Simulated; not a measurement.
# Cu on the Zn site in ZnS: how the atoms around it move

Cu on the Zn site in ZnS, a crystal with space group F4̄3m: neutral, in a supercell of 64 atoms whose total spin moment was set to 1 μB. The atoms were relaxed with LDA.

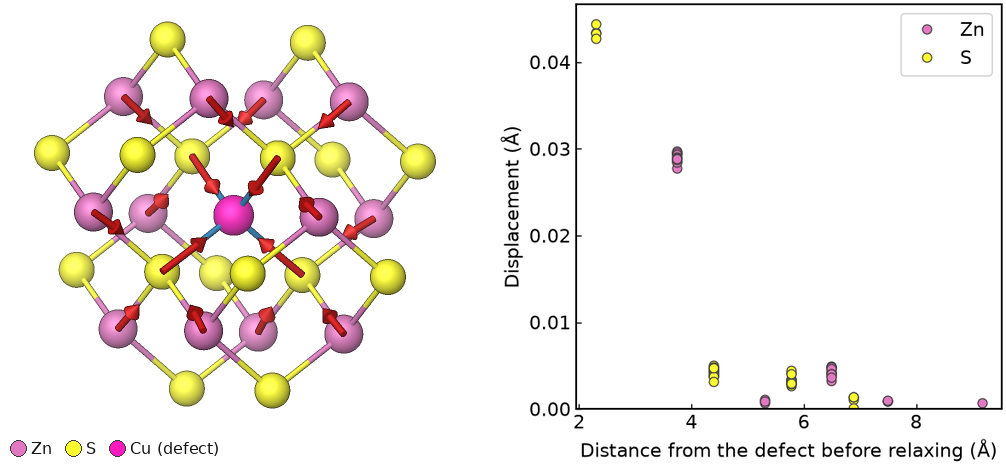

Left: the surroundings of the defect before relaxing, with arrows 34 times as long as the displacements. Right: how far each other atom moves.

The nearest neighbours of the Cu atom are four S. Their distance from it shrinks from 2.29 to 2.25 Å on average. The largest displacement of another atom is 0.04 Å; beyond 5.3 Å, half the shortest distance between a defect and its periodic image, no atom moves by more than 0.01 Å.

Measured cost: 1.8 min on 4 threads of Arm Neoverse V1, shared host (relaxation of atoms, LDA, spin-polarised, Zn31CuS32, 64 atoms, k-mesh 1×1×1, cutoff 420 eV).
